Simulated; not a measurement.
**HS (charge -1): test of scalar relativity**

A script is to give a test of scalar relativity; the system is HS (charge -1). SMILES: [SH-].

All numbers are computed with an electronic-structure code through its Python package. The levels of theory stand in the script.

**1. Starting point**

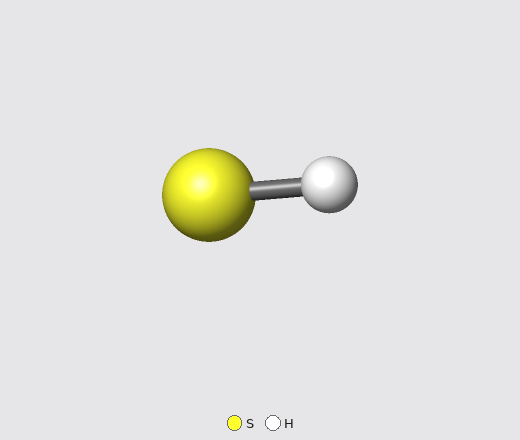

The structure that the script starts from, seen from a chosen angle (sulfur yellow, hydrogen white).

The script holds or builds the structure itself.

**2. Script**

File run_x2c.py:

```python
"""HS(-) with and without the spin-free two-component Hamiltonian."""

import warnings

import dft as az
import numpy as np

XC = "pbe"
DISPERSION = "d3bj"
CHARGE = -1


def main() -> None:
    warnings.simplefilter("ignore", az.DeckWarning)

    molecule = (
        az.Crystal.molecule()
        .atom("S", (0.57066, -0.18654, 0.29345))
        .atom("H", (-0.57066, 0.18654, -0.29345))
    )

    base = (
        molecule.calculation()
        .functional(XC, dispersion=DISPERSION)
        .charge(CHARGE)
        .forces()
    )
    # a set contracted for a scalar-relativistic Hamiltonian goes with the relativistic run
    sets = {"none": "cc-pVTZ", "scalar": "cc-pVTZ-DK"}
    found = {kind: base.basis(gaussian=basis).pseudopotentials(relativity=kind).run(threads=1, pin="off").report for kind, basis in sets.items()}
    for kind, each in found.items():
        dipole = 4.803205 * np.linalg.norm(each["charge_distribution"]["dipole_moment_e_ang"])
        print(f"{kind:7s} E = {each['free_energy_ev']:.4f} eV  dipole {dipole:.3f} D  largest force component {np.abs(each['forces_ev_ang']).max():.4f} eV/A")
    print(f"relativity lowers the total energy by {found['none']['free_energy_ev'] - found['scalar']['free_energy_ev']:.3f} eV")


if __name__ == "__main__":
    main()
```

**3. The run**

On the command line:

```sh
python run_x2c.py
```

The log of the run:

```text
none    E = -10847.9415 eV  dipole 0.643 D  largest force component 0.5212 eV/A
scalar  E = -10877.6527 eV  dipole 0.625 D  largest force component 0.5254 eV/A
relativity lowers the total energy by 29.711 eV
```

It took 1 s on 1 thread of Arm Neoverse V2, shared host; peak memory 0.15 GiB.

**4. Run by run**

From the records of these 2 runs:

```csv
run,basis,relativity,energy (eV),SCF cycles,CPU time (s)
1,cc-pVTZ,none,-10847.9415,12,0.28
2,cc-pVTZ-DK,scalar,-10877.6527,12,0.29
```

**5. What came out**

| quantity | value |
| --- | --- |
| relativistic lowering of the total energy | 29.711 eV |
| runs compared | 2 |

Both runs converged. What to keep in mind:
- The geometry is a force-field or estimated start, not a minimum of this method. The basis set changes with the Hamiltonian (a set recontracted for scalar relativity), and most of the change in the total lies in the cores.
- An ion's dipole depends on the origin; the program takes it about the centre of nuclear charge.
- Anions want diffuse functions, which this basis lacks. The dipole of an ion depends on the origin.
